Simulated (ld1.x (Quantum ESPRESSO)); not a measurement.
# Ni, PAW: a sweep of the radius of the model core

Aim: generate and test one potential in full, then change the radius of the model core and see what happens to hardness, ghosts and transferability.

Program: ld1.x (Quantum ESPRESSO) 7.5. Reference atom: LDA (PZ), scalar-relativistic, spherical and spin-unpolarised. All values are calculated.

## (1) Settings

The settings as typed:

| Property | Result |
| --- | --- |
| element | nickel (Ni, Z = 28) |
| type | PAW |
| frozen core | [Ne] 3s2 |
| valence charge | 16 |
| reference configuration | 3p6 3d8 4s2 4p0 |
| partial waves | 4s (bound): rcut 1.70, rcutus 2.10 bohr; 4s channel at 0.15 Ry: rcut 1.70, rcutus 2.10 bohr; 3p (bound): rcut 1.10, rcutus 1.25 bohr; 4p (bound, empty): rcut 1.10, rcutus 1.25 bohr; 3d (bound): rcut 1.00, rcutus 1.15 bohr; 3d channel at 4.4 Ry: rcut 1.00, rcutus 1.15 bohr |
| local potential | all-electron potential smoothed inside 0.95 bohr (lloc = -1) |
| core correction | Bessel-smoothed model core inside 0.78 bohr |
| augmentation charge | BESSEL, radius 0.95 bohr |

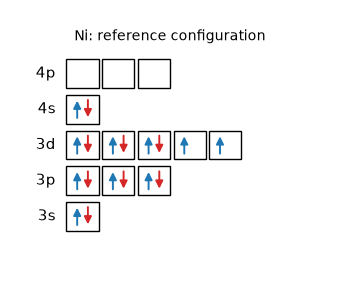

The outer shells as boxes. The arrows follow Hund's rule for the drawing; the calculation itself is spin-unpolarised.

An earlier all-electron run gives the scale for the radii.

All-electron outer shells of the reference configuration (LDA (PZ), scalar-relativistic, ld1.x):

| shell | level (eV) | outermost node (bohr) | outermost maximum (bohr) |
| --- | --- | --- | --- |
| 2p | -844.17 | – | 0.16 |
| 3s | -110.50 | 0.30 | 0.64 |
| 3p | -71.26 | 0.27 | 0.65 |
| 3d | -9.14 | – | 0.63 |
| 4s | -5.87 | 0.92 | 2.21 |
| 4p | -1.34 | 1.00 | 3.14 |

## (2) The first potential

File Ni.in:

```
 &input
   title='Ni', zed=28., rel=1, dft='PZ', iswitch=3,
   config='[Ar] 3d8 4s2 4p0',
   nld=3, rlderiv=2.30, eminld=-7.0, emaxld=5.0, deld=0.02
 /
 &inputp
   pseudotype=3, lpaw=.true., tm=.true., lloc=-1, rcloc=0.95,
   nlcc=.true., new_core_ps=.true., rcore=0.78,
   which_augfun='BESSEL', rmatch_augfun=0.95,
   file_pseudopw='Ni.UPF', file_wfcaegen='ae.wfc', file_wfcncgen='nc.wfc', file_beta='beta', file_chi='chi', file_wfcusgen='us.wfc'
 /
6
4S  1  0   2.00   0.00  1.70  2.10  0.0
4S  1  0   0.00   0.15  1.70  2.10  0.0
3P  2  1   6.00   0.00  1.10  1.25  0.0
4P  3  1   0.00   0.00  1.10  1.25  0.0
3D  3  2   8.00   0.00  1.00  1.15  0.0
3D  3  2   0.00   4.40  1.00  1.15  0.0
 &test
   configts(1)='3p6 3d8 4s2 4p0'
 /
```

Command:

```console
ld1.x < Ni.in > Ni.out
```

What the program wrote to Ni.out (without the banner and most projector matrices):

```text
     Program LD1 v.7.5
     --------------------------- All-electron run ----------------------------

     Ni
     scalar relativistic calculation

     atomic number is 28.00
     dft =PZ   lsd =0 sic =0 latt =0  beta=0.20 tr2=1.0E-14
     Exchange-correlation= PZ
                           (   1   1   0   0   0   0   0)
     mesh =1195 r(mesh) =  98.77016 a.u. xmin = -7.00 dx = 0.01250
     1 Ry =  13.60569312 eV, c = 137.03599908

     n l     nl                  e(Ry)          e(Ha)          e(eV)
     1 0     1S 1( 2.00)      -602.3315      -301.1658     -8195.1378
     2 0     2S 1( 2.00)       -72.0170       -36.0085      -979.8406
     2 1     2P 1( 6.00)       -62.0451       -31.0226      -844.1671
     3 0     3S 1( 2.00)        -8.1215        -4.0607      -110.4982
     3 1     3P 1( 6.00)        -5.2373        -2.6186       -71.2568
     3 2     3D 1( 8.00)        -0.6716        -0.3358        -9.1379
     4 0     4S 1( 2.00)        -0.4311        -0.2156        -5.8660
     4 1     4P 1( 0.00)        -0.0986        -0.0493        -1.3419

     final scf error:  8.2E-15 reached in  33 iterations

     Etot =   -3036.111944 Ry,   -1518.055972 Ha,  -41308.407400 eV

     Ekin =    3076.963985 Ry,    1538.481993 Ha,   41864.227733 eV
     Encl =   -7292.256356 Ry,   -3646.128178 Ha,  -99216.202148 eV
     Eh   =    1300.582333 Ry,     650.291167 Ha,   17695.324110 eV
     Exc  =    -121.401907 Ry,     -60.700954 Ha,   -1651.757096 eV

     normalization and overlap integrals

     s(1S/1S) =  1.000000  <r> =   0.0542  <r2> =    0.0039  r(max) =   0.0353
     s(2S/2S) =  1.000000  <r> =   0.2454  <r2> =    0.0711  r(max) =   0.2055
     s(2P/2P) =  1.000000  <r> =   0.2155  <r2> =    0.0570  r(max) =   0.1641
     s(3S/3S) =  1.000000  <r> =   0.7415  <r2> =    0.6357  r(max) =   0.6410
     s(3P/3P) =  1.000000  <r> =   0.7794  <r2> =    0.7184  r(max) =   0.6491
     s(3D/3D) =  1.000000  <r> =   1.0112  <r2> =    1.3888  r(max) =   0.6252
     s(4S/4S) =  1.000000  <r> =   2.7825  <r2> =    9.0536  r(max) =   2.2096
     s(4P/4P) =  1.000000  <r> =   4.2142  <r2> =   21.5588  r(max) =   3.1355

     ------------------------ End of All-electron run ------------------------

     --------------------- Generating PAW atomic setup --------------------

      Generating local potential from pseudized AE potential:
      Matching radius rcloc =   0.9500

      Local pseudo, rcloc= 0.944 Estimated cut-off energy=    27.81 Ry

      Computing core charge for nlcc:

       r > 0.78 : true rho core
      Core charge pseudized with two Bessel functions
      Integrated core pseudo-charge :   2.79
      Wfc-us  4S rcutus= 2.102  Estimated cut-off energy=     9.89 Ry
      Wfc-us  4S rcutus= 2.102  Estimated cut-off energy=    10.76 Ry
      Wfc-us  3P rcutus= 1.243  Estimated cut-off energy=    54.18 Ry
      Wfc-us  4P rcutus= 1.243  Estimated cut-off energy=   100.19 Ry
      Wfc-us  3D rcutus= 1.153  Estimated cut-off energy=    86.40 Ry
      Wfc-us  3D rcutus= 1.153  Estimated cut-off energy=   154.02 Ry

     Required augmentation: BESSEL   radius:    0.950000
     Suggested rho cutoff for augmentation: 108.57 Ry

     Estimated PAW energy = -343.565270 Ryd

     The PAW screened D coefficients
     1.01209     1.02261     0.00000     0.00000     0.00000     0.00000
     1.02261     1.03419     0.00000     0.00000     0.00000     0.00000
     0.00000     0.00000    -1.08015     0.46349     0.00000     0.00000
     0.00000     0.00000     0.46349     0.06900     0.00000     0.00000
     0.00000     0.00000     0.00000     0.00000    -1.71106    -1.12092
     0.00000     0.00000     0.00000     0.00000    -1.12092    -3.53340

     The PAW descreened D coefficients (US)
    -1.28552    -1.30179     0.00000     0.00000     0.00000     0.00000
    -1.30179    -1.31695     0.00000     0.00000     0.00000     0.00000
     0.00000     0.00000     4.82342    -0.37374     0.00000     0.00000
     0.00000     0.00000    -0.37374    -0.51045     0.00000     0.00000
     0.00000     0.00000     0.00000     0.00000     5.15154     0.99272
     0.00000     0.00000     0.00000     0.00000     0.99272    -5.15014

     ------------------- End of pseudopotential generation -------------------

     [... the all-electron block is printed once more ...]


     Computing logarithmic derivative in   2.30842
     Computing logarithmic derivative in   2.30842
     Computing the partial wave expansion
     R is outside the sphere for l=    0 j= 0.00
     R is outside the sphere for l=    0 j= 0.00
     R is outside the sphere for l=    1 j= 0.00
     R is outside the sphere for l=    1 j= 0.00
     R is outside the sphere for l=    2 j= 0.00
     R is outside the sphere for l=    2 j= 0.00

     ---------------------- Testing the pseudopotential ----------------------

     Ni
     scalar relativistic calculation

     atomic number is 28.00   valence charge is 16.00
     dft = SLA  PZ   NOGX NOGC   lsd =0 sic =0 latt =0  beta=0.20 tr2=1.0E-14
     mesh =1195 r(mesh) =  98.77016 xmin = -7.00 dx = 0.01250

     n l     nl             e AE (Ry)        e PS (Ry)    De AE-PS (Ry)
     2 1     3P   1( 6.00)       -5.23728       -5.23728        0.00001
     3 2     3D   1( 8.00)       -0.67162       -0.67163        0.00001
     1 0     4S   1( 2.00)       -0.43115       -0.43115        0.00000
     3 1     4P   1( 0.00)       -0.09863       -0.09863       -0.00000

     eps = 3.4E-17  iter =  6

     Etot =   -3036.111944 Ry,   -1518.055972 Ha,  -41308.407400 eV
     Etotps =  -343.565316 Ry,    -171.782658 Ha,   -4674.444255 eV

     Ekin =     317.584046 Ry,     158.792023 Ha,    4320.951077 eV
     Encl =    -765.600905 Ry,    -382.800453 Ha,  -10416.530969 eV
     Ehrt =     225.853438 Ry,     112.926719 Ha,    3072.892570 eV
     Ecxc =    -121.401895 Ry,     -60.700948 Ha,   -1651.756934 eV
     (Ecc =      -4.124563 Ry,      -2.062282 Ha,     -56.117544 eV)

     ---------------------- End of pseudopotential test ----------------------
```

Run time: 2.4 s. Hardware: 1 thread, shared host. This counts the later configuration tests of the new file too.

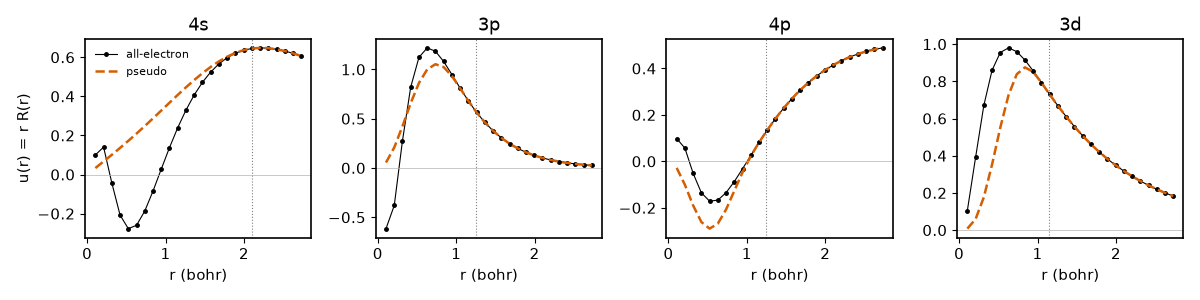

All-electron and pseudo partial waves (4s, 3p, 4p, 3d), with the matching radii dotted. The curves join 26 sampled radii, too few to resolve the innermost nodes.

## (3) Transferability test

File Ni.test.in:

```
 &input
   title='Ni', zed=28., rel=1, dft='PZ', iswitch=2,
   config='[Ar] 3d8 4s2 4p0'
 /
 &test
   file_pseudo='Ni.UPF', nconf=10,
   configts(1)='3p6 3d8 4s2 4p0',
   configts(2)='3p6 3d8 4s1 4p0',
   configts(3)='3p6 3d8 4s0 4p0',
   configts(4)='3p6 3d7 4s0 4p0',
   configts(5)='3p6 3d8 4s1.5 4p0',
   configts(6)='3p6 3d9 4s0 4p0',
   configts(7)='3p6 3d8 4s1 4p1',
   configts(8)='3p6 3d8 4s0 4p2',
   configts(9)='3p6 3d8 4s2 4p0', lsdts(9)=1,
   configts(10)='3p6 3d8 4s1 4p0', lsdts(10)=1
 /
```

Command:

```console
ld1.x < Ni.test.in > Ni.test.out
```

Ni.test.out, the pseudopotential blocks:

```text
     ---------------------- Testing the pseudopotential ----------------------

     Ni
     scalar relativistic calculation

     atomic number is 28.00   valence charge is 16.00
     dft =SLA  PZ   NOGX NOGC   lsd =0 sic =0 latt =0  beta=0.20 tr2=1.0E-14
     mesh =1195 r(mesh) =  98.77016 xmin = -7.00 dx = 0.01250

     n l     nl             e AE (Ry)        e PS (Ry)    De AE-PS (Ry)
     2 1     3P   1( 6.00)       -5.23728       -5.23728        0.00001
     3 2     3D   1( 8.00)       -0.67162       -0.67163        0.00001
     1 0     4S   1( 2.00)       -0.43115       -0.43115        0.00000
     3 1     4P   1( 0.00)       -0.09863       -0.09863       -0.00000

     eps = 3.4E-17  iter =  6

     Etot =   -3036.111944 Ry,   -1518.055972 Ha,  -41308.407400 eV
     Etotps =  -343.565316 Ry,    -171.782658 Ha,   -4674.444255 eV

     Ekin =     317.584046 Ry,     158.792023 Ha,    4320.951077 eV
     Encl =    -765.600905 Ry,    -382.800453 Ha,  -10416.530969 eV
     Ehrt =     225.853438 Ry,     112.926719 Ha,    3072.892570 eV
     Ecxc =    -121.401895 Ry,     -60.700948 Ha,   -1651.756934 eV
     (Ecc =      -4.124563 Ry,      -2.062282 Ha,     -56.117544 eV)

     ---------------------- End of pseudopotential test ----------------------

     ---------------------- Testing the pseudopotential ----------------------

     Ni
     [...]
     n l     nl             e AE (Ry)        e PS (Ry)    De AE-PS (Ry)
     2 1     3P   1( 6.00)       -5.91349       -5.91325       -0.00023
     3 2     3D   1( 8.00)       -1.34216       -1.34207       -0.00009
     1 0     4S   1( 1.00)       -0.99315       -0.99170       -0.00145
     3 1     4P   1( 0.00)       -0.57324       -0.57363        0.00039

     eps = 4.2E-15  iter = 14

     Etot =   -3035.406302 Ry,   -1517.703151 Ha,  -41298.806649 eV
     Etotps =  -342.860136 Ry,    -171.430068 Ha,   -4664.849792 eV
     dEtot_ae =       0.705642 Ry
     dEtot_ps =       0.705180 Ry,   Delta E=       0.000462 Ry

     [...]
     ---------------------- End of pseudopotential test ----------------------

     ---------------------- Testing the pseudopotential ----------------------

     Ni
     [...]
     n l     nl             e AE (Ry)        e PS (Ry)    De AE-PS (Ry)
     2 1     3P   1( 6.00)       -6.69209       -6.68916       -0.00293
     3 2     3D   1( 8.00)       -2.10990       -2.10732       -0.00258
     1 0     4S   1( 0.00)       -1.60533       -1.59846       -0.00687  !
     3 1     4P   1( 0.00)       -1.10670       -1.10686        0.00016

     eps = 3.2E-15  iter = 20

     Etot =   -3034.108361 Ry,   -1517.054180 Ha,  -41281.147256 eV
     Etotps =  -341.565724 Ry,    -170.782862 Ha,   -4647.238428 eV
     dEtot_ae =       2.003584 Ry
     dEtot_ps =       1.999591 Ry,   Delta E=       0.003992 Ry

     [...]
     ---------------------- End of pseudopotential test ----------------------

     ---------------------- Testing the pseudopotential ----------------------

     Ni
     [...]
     n l     nl             e AE (Ry)        e PS (Ry)    De AE-PS (Ry)
     2 1     3P   1( 6.00)       -8.13124       -8.13157        0.00033
     3 2     3D   1( 7.00)       -3.48270       -3.48220       -0.00050
     1 0     4S   1( 0.00)       -2.46620       -2.45359       -0.01261  !
     3 1     4P   1( 0.00)       -1.86648       -1.86737        0.00089

     eps = 5.3E-16  iter = 11

     Etot =   -3031.330247 Ry,   -1515.665124 Ha,  -41243.349100 eV
     Etotps =  -338.789214 Ry,    -169.394607 Ha,   -4609.462082 eV
     dEtot_ae =       4.781697 Ry
     dEtot_ps =       4.776102 Ry,   Delta E=       0.005595 Ry

     [...]
     ---------------------- End of pseudopotential test ----------------------

     ---------------------- Testing the pseudopotential ----------------------

     Ni
     [...]
     n l     nl             e AE (Ry)        e PS (Ry)    De AE-PS (Ry)
     2 1     3P   1( 6.00)       -5.56044       -5.56049        0.00005
     3 2     3D   1( 8.00)       -0.99253       -0.99264        0.00012
     1 0     4S   1( 1.50)       -0.70250       -0.70207       -0.00043
     3 1     4P   1( 0.00)       -0.32336       -0.32355        0.00019

     eps = 4.3E-15  iter = 10

     Etot =   -3035.829487 Ry,   -1517.914743 Ha,  -41304.564372 eV
     Etotps =  -343.282919 Ry,    -171.641460 Ha,   -4670.602055 eV
     dEtot_ae =       0.282457 Ry
     dEtot_ps =       0.282396 Ry,   Delta E=       0.000061 Ry

     [...]
     ---------------------- End of pseudopotential test ----------------------

     ---------------------- Testing the pseudopotential ----------------------

     Ni
     [...]
     n l     nl             e AE (Ry)        e PS (Ry)    De AE-PS (Ry)
     2 1     3P   1( 6.00)       -5.49626       -5.49331       -0.00294
     3 2     3D   1( 9.00)       -0.97752       -0.97544       -0.00208
     1 0     4S   1( 0.00)       -0.86667       -0.86371       -0.00297
     3 1     4P   1( 0.00)       -0.48177       -0.48244        0.00067

     eps = 5.3E-16  iter = 13

     Etot =   -3035.629609 Ry,   -1517.814805 Ha,  -41301.844899 eV
     Etotps =  -343.084535 Ry,    -171.542267 Ha,   -4667.902896 eV
     dEtot_ae =       0.482335 Ry
     dEtot_ps =       0.480781 Ry,   Delta E=       0.001554 Ry

     [...]
     ---------------------- End of pseudopotential test ----------------------

     ---------------------- Testing the pseudopotential ----------------------

     Ni
     [...]
     n l     nl             e AE (Ry)        e PS (Ry)    De AE-PS (Ry)
     2 1     3P   1( 6.00)       -5.38168       -5.38143       -0.00025
     3 2     3D   1( 8.00)       -0.81217       -0.81208       -0.00009
     1 0     4S   1( 1.00)       -0.52244       -0.52076       -0.00168
     3 1     4P   1( 1.00)       -0.16628       -0.16654        0.00026

     eps = 9.2E-15  iter = 20

     Etot =   -3035.767989 Ry,   -1517.883994 Ha,  -41303.727647 eV
     Etotps =  -343.222194 Ry,    -171.611097 Ha,   -4669.775845 eV
     dEtot_ae =       0.343956 Ry
     dEtot_ps =       0.343122 Ry,   Delta E=       0.000834 Ry

     [...]
     ---------------------- End of pseudopotential test ----------------------

     ---------------------- Testing the pseudopotential ----------------------

     Ni
     [...]
     n l     nl             e AE (Ry)        e PS (Ry)    De AE-PS (Ry)
     2 1     3P   1( 6.00)       -5.50439       -5.50202       -0.00236
     3 2     3D   1( 8.00)       -0.93074       -0.92867       -0.00207
     1 0     4S   1( 0.00)       -0.59442       -0.58924       -0.00517  !
     3 1     4P   1( 2.00)       -0.21641       -0.21647        0.00005

     eps = 4.0E-15  iter = 21

     Etot =   -3035.400642 Ry,   -1517.700321 Ha,  -41298.729638 eV
     Etotps =  -342.858287 Ry,    -171.429144 Ha,   -4664.824644 eV
     dEtot_ae =       0.711302 Ry
     dEtot_ps =       0.707028 Ry,   Delta E=       0.004274 Ry

     [...]
     ---------------------- End of pseudopotential test ----------------------

     ---------------------- Testing the pseudopotential ----------------------

     Ni
     [...]
     n l     nl             e AE (Ry)        e PS (Ry)    De AE-PS (Ry)
     2 1     3P   1( 3.00)       -5.30492       -5.30479       -0.00012
     3 2     3D   1( 5.00)       -0.73198       -0.73183       -0.00016
     1 0     4S   1( 1.00)       -0.44254       -0.44259        0.00005
     3 1     4P   1( 0.00)       -0.10262       -0.10261       -0.00001
     2 1     3P   2( 3.00)       -5.15295       -5.15301        0.00005
     3 2     3D   2( 3.00)       -0.59791       -0.59800        0.00009
     1 0     4S   2( 1.00)       -0.41875       -0.41875        0.00000
     3 1     4P   2( 0.00)       -0.09479       -0.09477       -0.00002

     eps = 9.9E-15  iter = 12

     Etot =   -3036.178997 Ry,   -1518.089499 Ha,  -41309.319706 eV
     Etotps =  -343.632247 Ry,    -171.816123 Ha,   -4675.354898 eV
     dEtot_ae =      -0.067053 Ry
     dEtot_ps =      -0.066931 Ry,   Delta E=      -0.000122 Ry

     [...]
     ---------------------- End of pseudopotential test ----------------------

     ---------------------- Testing the pseudopotential ----------------------

     Ni
     [...]
     n l     nl             e AE (Ry)        e PS (Ry)    De AE-PS (Ry)
     2 1     3P   1( 3.00)       -5.97656       -5.97617       -0.00038
     3 2     3D   1( 5.00)       -1.40327       -1.40291       -0.00036
     1 0     4S   1( 1.00)       -1.03277       -1.03160       -0.00117
     3 1     4P   1( 0.00)       -0.60330       -0.60365        0.00035
     2 1     3P   2( 3.00)       -5.82008       -5.81982       -0.00026
     3 2     3D   2( 3.00)       -1.25181       -1.25180       -0.00001
     1 0     4S   2( 0.00)       -0.92807       -0.92654       -0.00153
     3 1     4P   2( 0.00)       -0.52107       -0.52132        0.00025

     eps = 3.9E-15  iter = 19

     Etot =   -3035.506957 Ry,   -1517.753478 Ha,  -41300.176123 eV
     Etotps =  -342.960694 Ry,    -171.480347 Ha,   -4666.217960 eV
     dEtot_ae =       0.604988 Ry
     dEtot_ps =       0.604622 Ry,   Delta E=       0.000366 Ry

     [...]
     ---------------------- End of pseudopotential test ----------------------
```

Excitation and ionisation energies from 3p6 3d8 4s2 4p0, with the error of the potential. Spin-polarised rows fill open shells by Hund's rule and count from the unpolarised reference.

```tsv
valence configuration	charge	ΔE all-electron (eV)	error AE − PS (meV)
3p6 3d8 4s1 4p0	+1	9.601	+6.3
3p6 3d8 4s0 4p0	+2	27.260	+54
3p6 3d7 4s0 4p0	+3	65.058	+76
3p6 3d8 4s1.5 4p0	+0.5	3.843	+0.8
3p6 3d9 4s0 4p0	+1	6.563	+21
3p6 3d8 4s1 4p1	0	4.680	+11
3p6 3d8 4s0 4p2	0	9.678	+58
3p6 3d8 4s2 4p0 (spin-polarised)	0	-0.912	-1.7
3p6 3d8 4s1 4p0 (spin-polarised)	+1	8.231	+5.0
```

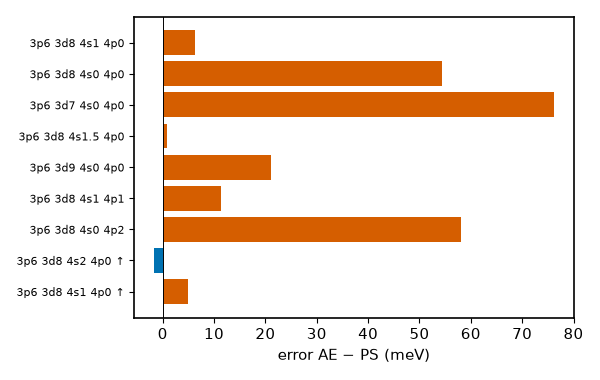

Error of the potential in each test configuration; ↑ marks spin-polarised tests.

## (4) Does it scatter like the atom?

Taken from the files of the generation run. The phase is arctan(r·u′/u) with u = r·R, unwrapped, with energies in Ry. A pole is an energy at which the radial function vanishes at the test radius. The pseudo phase is shifted by a multiple of π to meet the all-electron one at the reference energy. Levels narrower than the energy grid can be missing from the poles. Left out: p, where the overlap operator is not positive , so their phases aren't trusted. The last column is the largest difference on the grid between −1 and +1 Ry.

| channel | radius (bohr) | reference (Ry) | poles AE | poles PS | window around the reference with phases within 0.05 rad (Ry) | largest difference near zero (rad) |
| --- | --- | --- | --- | --- | --- | --- |
| s | 2.31 | -0.43 | 2.15 | 2.14 | the whole range | 0.000 |
| d | 2.31 | -0.67 | -0.51 | -0.51 | the whole range | 0.000 |

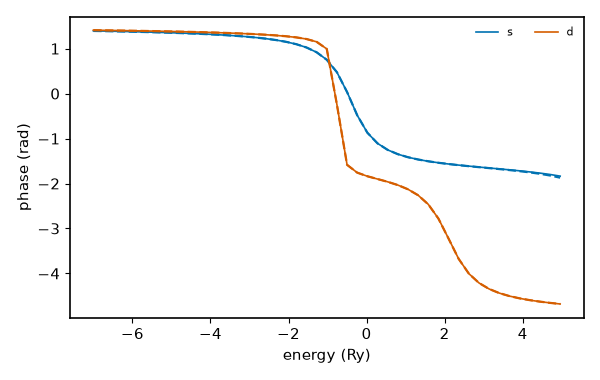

All-electron (solid) and pseudo (dashed) phases against energy.

## (5) Plane-wave convergence, by spherical Bessel functions

This step uses the generator's waves and projectors in a separate script. Basis: spherical Bessel functions vanishing at 20 bohr, q² up to the cutoff; potential fixed at the reference.

No cutoffs are read. The overlap operator is not positive in p (lowest eigenvalue -0.972), so the test is not defined there. Ghost test: ghost state, bound below the all-electron valence or empty levels of the same l: s at -370.3 eV (p not tested).

[end of part 1 of 2]
